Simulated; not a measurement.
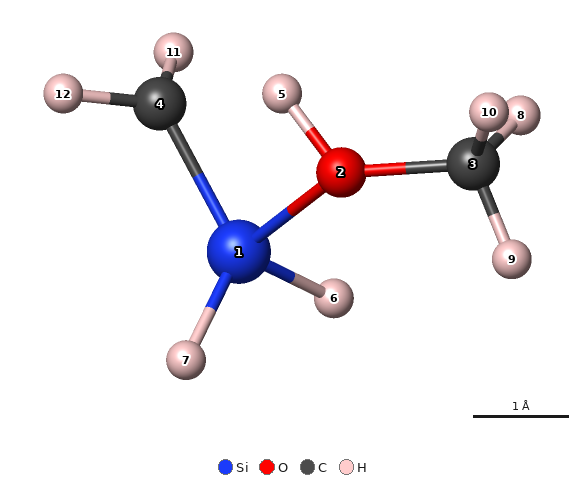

Figure 1. The starting structure (ball-and-stick view, seen at a tilt; atoms are numbered from 1 in the order of the input). Bond lengths as drawn: C–H 1.09 Å, C–O 1.41 Å, C–Si 1.78 Å, H–O 1.09 Å, H–Si 1.48 Å and O–Si 1.86 Å.

Molecular dynamics of C$_{2}$H$_{8}$OSi (part 1 of 3)

C$_{2}$H$_{8}$OSi, computed with RHF/def2-SVP.

It belongs to a series of runs on one base structure; here: dynamics from the highest image of the converged band. Figures and captions count atoms from 1; the log counts them from 0 in places.

Output:
```
Engine: dft, aarch64-unknown-linux-gnu
Functional definition: HF
  exchange = exact_x
  correlation = 0
1082 factors; integrals over basis functions are off by at most 4.3e-4 eV
mean field evaluation 1: about -12075.7430 eV, gradient 3.2e1 eV
mean field evaluation 2: about -12075.8055 eV, gradient 3.2e1 eV
mean field evaluation 4: about -12078.6087 eV, gradient 3.2e0 eV
mean field evaluation 8: about -12078.6449 eV, gradient 1.9e-1 eV
mean field -12078.64502466 eV, -443.8820174565 hartree, gradient 2.6e-5 eV, S^2 0.000000; 0 other end points of the search recorded, 0 dependent functions left out
the calculation of the forces begins
reference -12078.64502466 eV, -443.8820174565 hartree; 21, 21 occupied and 79, 79 virtual orbitals, 1082 factors
md step     0: t =     0.00 fs  T =   300.0 K  F+E_penalty+E_count = -12078.64502466 eV  E_kin = 0.387780 eV  conserved = -12078.25724466 eV  (33 SCF iters)
these checks for a lower state are left out or cut short: starts, cluster_reference, orbital_swaps, neighbouring_geometries, increment
1082 factors; integrals over basis functions are off by at most 4.3e-4 eV
mean field evaluation 16: about -12078.6320 eV, gradient 2.3e-4 eV
mean field -12078.63203280 eV, -443.8815400147 hartree, gradient 1.5e-5 eV, S^2 0.000000; 0 other end points of the search recorded, 0 dependent functions left out
the calculation of the forces begins
reference -12078.63203280 eV, -443.8815400147 hartree; 21, 21 occupied and 79, 79 virtual orbitals, 1082 factors
md step     1: t =     0.50 fs  T =   290.2 K  F+E_penalty+E_count = -12078.63203280 eV  E_kin = 0.375122 eV  conserved = -12078.25691061 eV  (33 SCF iters)
[... from here on the SCF iterations and repeated set-up lines of each step are left out, up to the last step ...]
md step     2: t =     1.00 fs  T =   264.0 K  F+E_penalty+E_count = -12078.59744904 eV  E_kin = 0.341199 eV  conserved = -12078.25624978 eV  (34 SCF iters)
md step     3: t =     1.50 fs  T =   228.9 K  F+E_penalty+E_count = -12078.55133307 eV  E_kin = 0.295840 eV  conserved = -12078.25549293 eV  (34 SCF iters)
md step     4: t =     2.00 fs  T =   193.9 K  F+E_penalty+E_count = -12078.50543150 eV  E_kin = 0.250577 eV  conserved = -12078.25485468 eV  (33 SCF iters)
md step     5: t =     2.50 fs  T =   166.5 K  F+E_penalty+E_count = -12078.46975770 eV  E_kin = 0.215272 eV  conserved = -12078.25448618 eV  (33 SCF iters)
md step     6: t =     3.00 fs  T =   151.4 K  F+E_penalty+E_count = -12078.45014455 eV  E_kin = 0.195692 eV  conserved = -12078.25445229 eV  (34 SCF iters)
md step     7: t =     3.50 fs  T =   148.9 K  F+E_penalty+E_count = -12078.44716646 eV  E_kin = 0.192435 eV  conserved = -12078.25473155 eV  (34 SCF iters)
md step     8: t =     4.00 fs  T =   155.7 K  F+E_penalty+E_count = -12078.45645607 eV  E_kin = 0.201224 eV  conserved = -12078.25523206 eV  (34 SCF iters)
md step     9: t =     4.50 fs  T =   165.9 K  F+E_penalty+E_count = -12078.47018783 eV  E_kin = 0.214379 eV  conserved = -12078.25580932 eV  (33 SCF iters)
md step    10: t =     5.00 fs  T =   172.6 K  F+E_penalty+E_count = -12078.47943068 eV  E_kin = 0.223148 eV  conserved = -12078.25628272 eV  (34 SCF iters)
md step    11: t =     5.50 fs  T =   170.6 K  F+E_penalty+E_count = -12078.47704493 eV  E_kin = 0.220578 eV  conserved = -12078.25646643 eV  (34 SCF iters)
md step    12: t =     6.00 fs  T =   158.1 K  F+E_penalty+E_count = -12078.46055929 eV  E_kin = 0.204323 eV  conserved = -12078.25623631 eV  (33 SCF iters)
md step    13: t =     6.50 fs  T =   138.0 K  F+E_penalty+E_count = -12078.43395526 eV  E_kin = 0.178330 eV  conserved = -12078.25562566 eV  (34 SCF iters)
md step    14: t =     7.00 fs  T =   117.6 K  F+E_penalty+E_count = -12078.40695517 eV  E_kin = 0.152074 eV  conserved = -12078.25488147 eV  (34 SCF iters)
md step    15: t =     7.50 fs  T =   105.8 K  F+E_penalty+E_count = -12078.39110986 eV  E_kin = 0.136725 eV  conserved = -12078.25438474 eV  (34 SCF iters)
md step    16: t =     8.00 fs  T =   108.0 K  F+E_penalty+E_count = -12078.39401520 eV  E_kin = 0.139590 eV  conserved = -12078.25442569 eV  (34 SCF iters)
md step    17: t =     8.50 fs  T =   123.8 K  F+E_penalty+E_count = -12078.41499553 eV  E_kin = 0.160000 eV  conserved = -12078.25499560 eV  (33 SCF iters)
md step    18: t =     9.00 fs  T =   146.6 K  F+E_penalty+E_count = -12078.44524697 eV  E_kin = 0.189457 eV  conserved = -12078.25578949 eV  (34 SCF iters)
md step    19: t =     9.50 fs  T =   167.1 K  F+E_penalty+E_count = -12078.47238945 eV  E_kin = 0.215970 eV  conserved = -12078.25641939 eV  (34 SCF iters)
md step    20: t =    10.00 fs  T =   177.7 K  F+E_penalty+E_count = -12078.48636834 eV  E_kin = 0.229731 eV  conserved = -12078.25663713 eV  (34 SCF iters)
md step    21: t =    10.50 fs  T =   175.6 K  F+E_penalty+E_count = -12078.48336902 eV  E_kin = 0.226951 eV  conserved = -12078.25641803 eV  (34 SCF iters)
md step    22: t =    11.00 fs  T =   162.8 K  F+E_penalty+E_count = -12078.46637657 eV  E_kin = 0.210469 eV  conserved = -12078.25590775 eV  (33 SCF iters)
md step    23: t =    11.50 fs  T =   145.2 K  F+E_penalty+E_count = -12078.44304587 eV  E_kin = 0.187724 eV  conserved = -12078.25532234 eV  (34 SCF iters)
md step    24: t =    12.00 fs  T =   129.6 K  F+E_penalty+E_count = -12078.42237425 eV  E_kin = 0.167513 eV  conserved = -12078.25486150 eV  (33 SCF iters)
md step    25: t =    12.50 fs  T =   121.4 K  F+E_penalty+E_count = -12078.41154895 eV  E_kin = 0.156895 eV  conserved = -12078.25465355 eV  (34 SCF iters)
md step    26: t =    13.00 fs  T =   123.1 K  F+E_penalty+E_count = -12078.41386943 eV  E_kin = 0.159134 eV  conserved = -12078.25473575 eV  (34 SCF iters)
md step    27: t =    13.50 fs  T =   133.9 K  F+E_penalty+E_count = -12078.42810226 eV  E_kin = 0.173041 eV  conserved = -12078.25506141 eV  (34 SCF iters)
md step    28: t =    14.00 fs  T =   149.8 K  F+E_penalty+E_count = -12078.44916204 eV  E_kin = 0.193631 eV  conserved = -12078.25553132 eV  (34 SCF iters)
md step    29: t =    14.50 fs  T =   165.3 K  F+E_penalty+E_count = -12078.46971120 eV  E_kin = 0.213699 eV  conserved = -12078.25601229 eV  (34 SCF iters)
md step    30: t =    15.00 fs  T =   174.8 K  F+E_penalty+E_count = -12078.48231838 eV  E_kin = 0.225965 eV  conserved = -12078.25635304 eV  (34 SCF iters)
md step    31: t =    15.50 fs  T =   174.5 K  F+E_penalty+E_count = -12078.48190689 eV  E_kin = 0.225508 eV  conserved = -12078.25639904 eV  (34 SCF iters)
md step    32: t =    16.00 fs  T =   164.1 K  F+E_penalty+E_count = -12078.46816479 eV  E_kin = 0.212125 eV  conserved = -12078.25603950 eV  (34 SCF iters)
md step    33: t =    16.50 fs  T =   148.4 K  F+E_penalty+E_count = -12078.44715305 eV  E_kin = 0.191868 eV  conserved = -12078.25528553 eV  (34 SCF iters)
md step    34: t =    17.00 fs  T =   136.6 K  F+E_penalty+E_count = -12078.43093922 eV  E_kin = 0.176605 eV  conserved = -12078.25433375 eV  (34 SCF iters)
md step    35: t =    17.50 fs  T =   140.0 K  F+E_penalty+E_count = -12078.43444403 eV  E_kin = 0.180925 eV  conserved = -12078.25351868 eV  (33 SCF iters)
md step    36: t =    18.00 fs  T =   168.1 K  F+E_penalty+E_count = -12078.47034896 eV  E_kin = 0.217225 eV  conserved = -12078.25312348 eV  (33 SCF iters)
md step    37: t =    18.50 fs  T =   225.7 K  F+E_penalty+E_count = -12078.54491361 eV  E_kin = 0.291744 eV  conserved = -12078.25316996 eV  (34 SCF iters)
md step    38: t =    19.00 fs  T =   312.8 K  F+E_penalty+E_count = -12078.65774542 eV  E_kin = 0.404359 eV  conserved = -12078.25338664 eV  (34 SCF iters)
md step    39: t =    19.50 fs  T =   427.5 K  F+E_penalty+E_count = -12078.80596906 eV  E_kin = 0.552556 eV  conserved = -12078.25341319 eV  (32 SCF iters)
md step    40: t =    20.00 fs  T =   570.0 K  F+E_penalty+E_count = -12078.98982700 eV  E_kin = 0.736725 eV  conserved = -12078.25310173 eV  (35 SCF iters)
md step    41: t =    20.50 fs  T =   744.7 K  F+E_penalty+E_count = -12079.21528749 eV  E_kin = 0.962550 eV  conserved = -12078.25273723 eV  (32 SCF iters)
md step    42: t =    21.00 fs  T =   957.1 K  F+E_penalty+E_count = -12079.49031130 eV  E_kin = 1.237205 eV  conserved = -12078.25310610 eV  (32 SCF iters)
md step    43: t =    21.50 fs  T =  1205.6 K  F+E_penalty+E_count = -12079.81370968 eV  E_kin = 1.558326 eV  conserved = -12078.25538378 eV  (32 SCF iters)
md step    44: t =    22.00 fs  T =  1468.1 K  F+E_penalty+E_count = -12080.15843933 eV  E_kin = 1.897709 eV  conserved = -12078.26073008 eV  (32 SCF iters)
md step    45: t =    22.50 fs  T =  1692.0 K  F+E_penalty+E_count = -12080.45622506 eV  E_kin = 2.187099 eV  conserved = -12078.26912653 eV  (31 SCF iters)
md step    46: t =    23.00 fs  T =  1799.3 K  F+E_penalty+E_count = -12080.60238260 eV  E_kin = 2.325775 eV  conserved = -12078.27660717 eV  (30 SCF iters)
md step    47: t =    23.50 fs  T =  1738.0 K  F+E_penalty+E_count = -12080.51949671 eV  E_kin = 2.246524 eV  conserved = -12078.27297297 eV  (31 SCF iters)
md step    48: t =    24.00 fs  T =  1579.7 K  F+E_penalty+E_count = -12080.29469380 eV  E_kin = 2.041977 eV  conserved = -12078.25271689 eV  (31 SCF iters)
md step    49: t =    24.50 fs  T =  1532.8 K  F+E_penalty+E_count = -12080.21992072 eV  E_kin = 1.981355 eV  conserved = -12078.23856574 eV  (31 SCF iters)
md step    50: t =    25.00 fs  T =  1722.8 K  F+E_penalty+E_count = -12080.48018488 eV  E_kin = 2.226852 eV  conserved = -12078.25333284 eV  (32 SCF iters)
md step    51: t =    25.50 fs  T =  2016.3 K  F+E_penalty+E_count = -12080.87998214 eV  E_kin = 2.606270 eV  conserved = -12078.27371225 eV  (32 SCF iters)
md step    52: t =    26.00 fs  T =  2201.6 K  F+E_penalty+E_count = -12081.12342383 eV  E_kin = 2.845757 eV  conserved = -12078.27766645 eV  (31 SCF iters)
md step    53: t =    26.50 fs  T =  2203.9 K  F+E_penalty+E_count = -12081.11953192 eV  E_kin = 2.848735 eV  conserved = -12078.27079733 eV  (32 SCF iters)
md step    54: t =    27.00 fs  T =  2071.9 K  F+E_penalty+E_count = -12080.94091129 eV  E_kin = 2.678101 eV  conserved = -12078.26281078 eV  (31 SCF iters)
md step    55: t =    27.50 fs  T =  1883.8 K  F+E_penalty+E_count = -12080.69234269 eV  E_kin = 2.434964 eV  conserved = -12078.25737852 eV  (32 SCF iters)
md step    56: t =    28.00 fs  T =  1698.4 K  F+E_penalty+E_count = -12080.44995154 eV  E_kin = 2.195302 eV  conserved = -12078.25464921 eV  (32 SCF iters)
md step    57: t =    28.50 fs  T =  1546.8 K  F+E_penalty+E_count = -12080.25317158 eV  E_kin = 1.999336 eV  conserved = -12078.25383549 eV  (31 SCF iters)
md step    58: t =    29.00 fs  T =  1438.8 K  F+E_penalty+E_count = -12080.11391861 eV  E_kin = 1.859850 eV  conserved = -12078.25406868 eV  (32 SCF iters)
md step    59: t =    29.50 fs  T =  1372.5 K  F+E_penalty+E_count = -12080.02868570 eV  E_kin = 1.774071 eV  conserved = -12078.25461456 eV  (31 SCF iters)
md step    60: t =    30.00 fs  T =  1341.7 K  F+E_penalty+E_count = -12079.98931231 eV  E_kin = 1.734338 eV  conserved = -12078.25497458 eV  (31 SCF iters)
md step    61: t =    30.50 fs  T =  1342.7 K  F+E_penalty+E_count = -12079.99047019 eV  E_kin = 1.735534 eV  conserved = -12078.25493652 eV  (32 SCF iters)
md step    62: t =    31.00 fs  T =  1375.8 K  F+E_penalty+E_count = -12080.03292920 eV  E_kin = 1.778379 eV  conserved = -12078.25455025 eV  (31 SCF iters)
md step    63: t =    31.50 fs  T =  1445.7 K  F+E_penalty+E_count = -12080.12283542 eV  E_kin = 1.868774 eV  conserved = -12078.25406136 eV  (33 SCF iters)
md step    64: t =    32.00 fs  T =  1558.2 K  F+E_penalty+E_count = -12080.26795529 eV  E_kin = 2.014104 eV  conserved = -12078.25385175 eV  (31 SCF iters)
md step    65: t =    32.50 fs  T =  1715.5 K  F+E_penalty+E_count = -12080.47185536 eV  E_kin = 2.217435 eV  conserved = -12078.25441986 eV  (31 SCF iters)
md step    66: t =    33.00 fs  T =  1910.9 K  F+E_penalty+E_count = -12080.72644193 eV  E_kin = 2.470002 eV  conserved = -12078.25643957 eV  (31 SCF iters)
md step    67: t =    33.50 fs  T =  2120.9 K  F+E_penalty+E_count = -12081.00232570 eV  E_kin = 2.741454 eV  conserved = -12078.26087132 eV  (31 SCF iters)
md step    68: t =    34.00 fs  T =  2295.7 K  F+E_penalty+E_count = -12081.23622340 eV  E_kin = 2.967396 eV  conserved = -12078.26882712 eV  (31 SCF iters)
md step    69: t =    34.50 fs  T =  2351.5 K  F+E_penalty+E_count = -12081.31965378 eV  E_kin = 3.039604 eV  conserved = -12078.28004987 eV  (31 SCF iters)
md step    70: t =    35.00 fs  T =  2187.0 K  F+E_penalty+E_count = -12081.11505111 eV  E_kin = 2.826926 eV  conserved = -12078.28812543 eV  (31 SCF iters)
md step    71: t =    35.50 fs  T =  1770.8 K  F+E_penalty+E_count = -12080.56571453 eV  E_kin = 2.288998 eV  conserved = -12078.27671621 eV  (31 SCF iters)
md step    72: t =    36.00 fs  T =  1293.9 K  F+E_penalty+E_count = -12079.91467414 eV  E_kin = 1.672555 eV  conserved = -12078.24211938 eV  (31 SCF iters)
md step    73: t =    36.50 fs  T =  1122.5 K  F+E_penalty+E_count = -12079.68067609 eV  E_kin = 1.450910 eV  conserved = -12078.22976625 eV  (31 SCF iters)
md step    74: t =    37.00 fs  T =  1371.4 K  F+E_penalty+E_count = -12080.03348231 eV  E_kin = 1.772708 eV  conserved = -12078.26077446 eV  (31 SCF iters)
md step    75: t =    37.50 fs  T =  1741.3 K  F+E_penalty+E_count = -12080.53591223 eV  E_kin = 2.250788 eV  conserved = -12078.28512410 eV  (31 SCF iters)
md step    76: t =    38.00 fs  T =  1930.8 K  F+E_penalty+E_count = -12080.77908102 eV  E_kin = 2.495701 eV  conserved = -12078.28337971 eV  (31 SCF iters)
md step    77: t =    38.50 fs  T =  1889.3 K  F+E_penalty+E_count = -12080.71379018 eV  E_kin = 2.442126 eV  conserved = -12078.27166465 eV  (31 SCF iters)
md step    78: t =    39.00 fs  T =  1708.5 K  F+E_penalty+E_count = -12080.47029130 eV  E_kin = 2.208428 eV  conserved = -12078.26186291 eV  (31 SCF iters)
md step    79: t =    39.50 fs  T =  1486.2 K  F+E_penalty+E_count = -12080.17765439 eV  E_kin = 1.921121 eV  conserved = -12078.25653297 eV  (31 SCF iters)
md step    80: t =    40.00 fs  T =  1281.0 K  F+E_penalty+E_count = -12079.91034026 eV  E_kin = 1.655770 eV  conserved = -12078.25457028 eV  (31 SCF iters)
md step    81: t =    40.50 fs  T =  1115.8 K  F+E_penalty+E_count = -12079.69652578 eV  E_kin = 1.442275 eV  conserved = -12078.25425120 eV  (30 SCF iters)
md step    82: t =    41.00 fs  T =   995.2 K  F+E_penalty+E_count = -12079.54065037 eV  E_kin = 1.286374 eV  conserved = -12078.25427619 eV  (31 SCF iters)
md step    83: t =    41.50 fs  T =   919.1 K  F+E_penalty+E_count = -12079.44199270 eV  E_kin = 1.187969 eV  conserved = -12078.25402405 eV  (31 SCF iters)
md step    84: t =    42.00 fs  T =   890.0 K  F+E_penalty+E_count = -12079.40392185 eV  E_kin = 1.150466 eV  conserved = -12078.25345579 eV  (31 SCF iters)
md step    85: t =    42.50 fs  T =   914.3 K  F+E_penalty+E_count = -12079.43465966 eV  E_kin = 1.181830 eV  conserved = -12078.25282936 eV  (34 SCF iters)
md step    86: t =    43.00 fs  T =   998.8 K  F+E_penalty+E_count = -12079.54347395 eV  E_kin = 1.291032 eV  conserved = -12078.25244193 eV  (31 SCF iters)
md step    87: t =    43.50 fs  T =  1147.7 K  F+E_penalty+E_count = -12079.73608916 eV  E_kin = 1.483563 eV  conserved = -12078.25252649 eV  (31 SCF iters)
md step    88: t =    44.00 fs  T =  1359.8 K  F+E_penalty+E_count = -12080.01099135 eV  E_kin = 1.757683 eV  conserved = -12078.25330824 eV  (31 SCF iters)
md step    89: t =    44.50 fs  T =  1625.3 K  F+E_penalty+E_count = -12080.35597149 eV  E_kin = 2.100818 eV  conserved = -12078.25515317 eV  (30 SCF iters)
md step    90: t =    45.00 fs  T =  1921.9 K  F+E_penalty+E_count = -12080.74294361 eV  E_kin = 2.484239 eV  conserved = -12078.25870413 eV  (31 SCF iters)
md step    91: t =    45.50 fs  T =  2208.5 K  F+E_penalty+E_count = -12081.11947677 eV  E_kin = 2.854659 eV  conserved = -12078.26481746 eV  (31 SCF iters)
md step    92: t =    46.00 fs  T =  2418.0 K  F+E_penalty+E_count = -12081.39916464 eV  E_kin = 3.125447 eV  conserved = -12078.27371789 eV  (30 SCF iters)
md step    93: t =    46.50 fs  T =  2462.7 K  F+E_penalty+E_count = -12081.46546941 eV  E_kin = 3.183261 eV  conserved = -12078.28220791 eV  (31 SCF iters)
md step    94: t =    47.00 fs  T =  2281.9 K  F+E_penalty+E_count = -12081.22957106 eV  E_kin = 2.949607 eV  conserved = -12078.27996444 eV  (30 SCF iters)
md step    95: t =    47.50 fs  T =  1949.9 K  F+E_penalty+E_count = -12080.77811303 eV  E_kin = 2.520490 eV  conserved = -12078.25762321 eV  (30 SCF iters)
```

The run behind this (12 atoms in its input) took 6.2 min of wall time on 2 threads of Arm Neoverse N1, with a peak memory of 0.19 GiB. Launch command: `dft run input.yaml --threads 2 --pin off --max-ram 3072MiB --backend cpu --events-out ev --progress --plain --runs-dir out`. The host was shared with other jobs. The program was a development build.
